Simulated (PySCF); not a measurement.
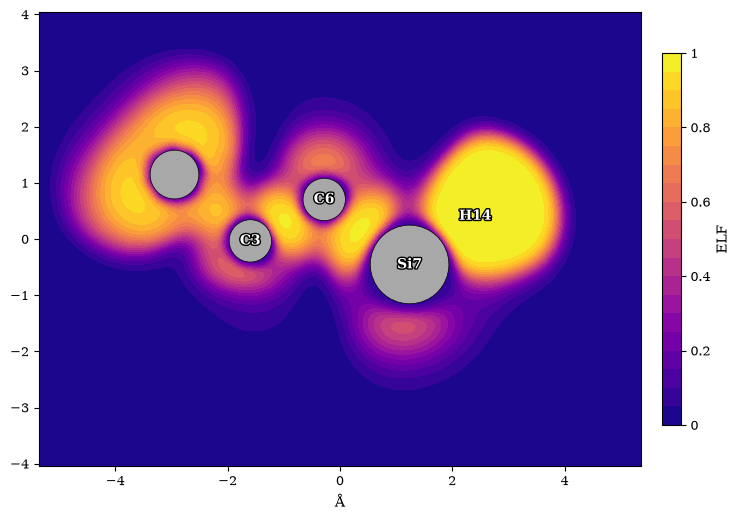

C2H7ClF2Si2 (SMILES F[SiH2][C@](F)(Cl)C[SiH3]). ELF on the plane of atoms C3, C6 and Si7. Grey discs cover the atomic cores.

Geometry: GFN2-xTB.

All numbers below come from PySCF 2.14.0, PBE0/pcSseg-1, SCF density, gas phase, non-relativistic.

Input file:

```
{"job": {"kind": "nmr", "xc": "PBE0", "basis": "pcSseg-1"}, "charge": 0, "multiplicity": 1}
F      2.169062    -0.451462    -1.233035
Si     1.274703     0.883885    -1.210347
C      0.391911     0.836747     0.503620
F     -0.646184     1.747934     0.509026
Cl     1.603097     1.493463     1.689776
C     -0.112633    -0.496638     0.993605
Si    -1.602145    -1.157650    -0.002910
H      2.188467     2.005709    -1.274871
H      0.313619     0.743182    -2.289675
H      0.714562    -1.205331     0.959213
H     -0.412062    -0.399486     2.040198
H     -2.659901    -0.151010    -0.037299
H     -1.161436    -1.488179    -1.360480
H     -2.061740    -2.361636     0.691014
```

Launched as:

```sh
OMP_NUM_THREADS=1 python probes_run.py task.json out
```

### What do the fields say about this system?

- Atoms in the plane: C, Si and H.
- C–C (1.51 Å): the ELF peaks at about 0.95 between the atoms; a covalent bond.
- C–Si (1.91 Å): the ELF peaks at about 0.95 between the atoms; a shared electron pair.
- Si–H (1.46 Å): the ELF climbs to about 1 towards the hydrogen, as it does in any bond to H.
- The ELF also peaks beside Cl5, away from the bonds: lone-pair regions.

Timing: a run of the PBE0/pcSseg-1 NMR shielding calculation behind this (14 atoms in its input) took 55 s on one thread of Arm Neoverse N1, with a peak memory of 0.8 GiB. The host was shared with other jobs, which can slow a run.
